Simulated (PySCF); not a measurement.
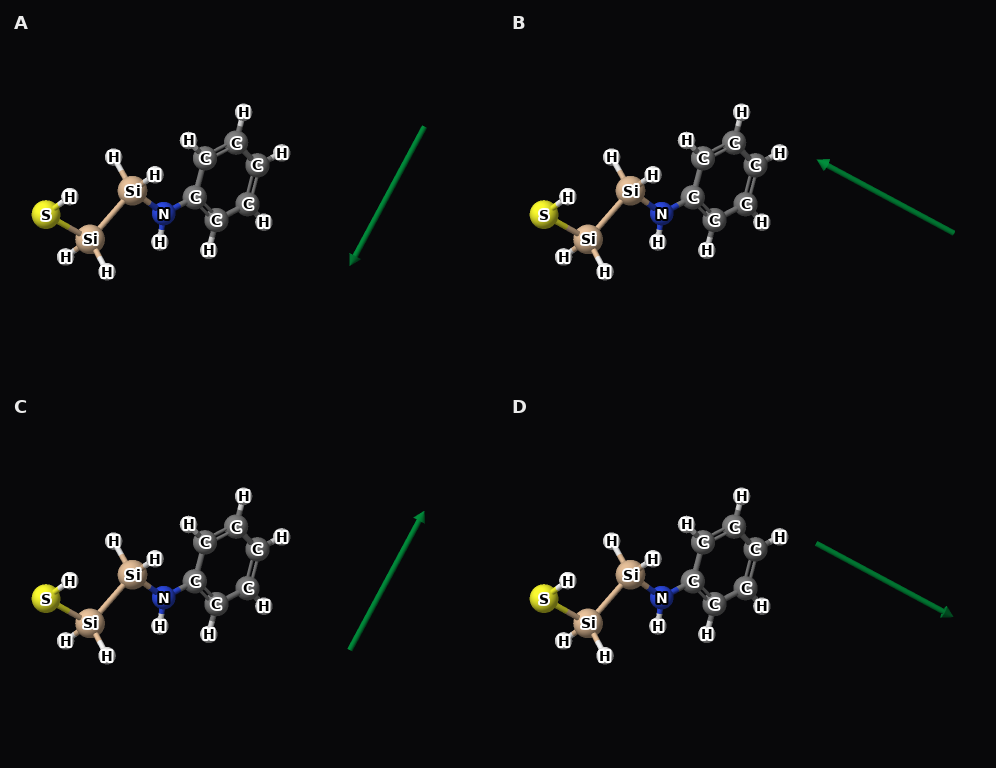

The same molecule four times, each with an arrow. The computed structure is the end point of a GFN2-xTB optimisation. No frequency run is at hand to confirm it as a minimum. Method: PBE0/pcSseg-1, gas phase (PySCF 2.14.0).

Which arrow points along the dipole moment, from the negative to the positive end?

Answer. D. The dipole moment is 1.43 D.

The geometry is semi-empirical. Around Si such bond lengths and angles can be off by a tenth of an ångström or more and by several degrees, and values that hang on the shape move with them.

The PBE0/pcSseg-1 NMR shielding run behind this (21 atoms in its input) took 2.2 min (wall time) on one thread of Arm Neoverse N1, with a peak memory of 1.1 GiB. The host was shared with other jobs, which can slow a run.
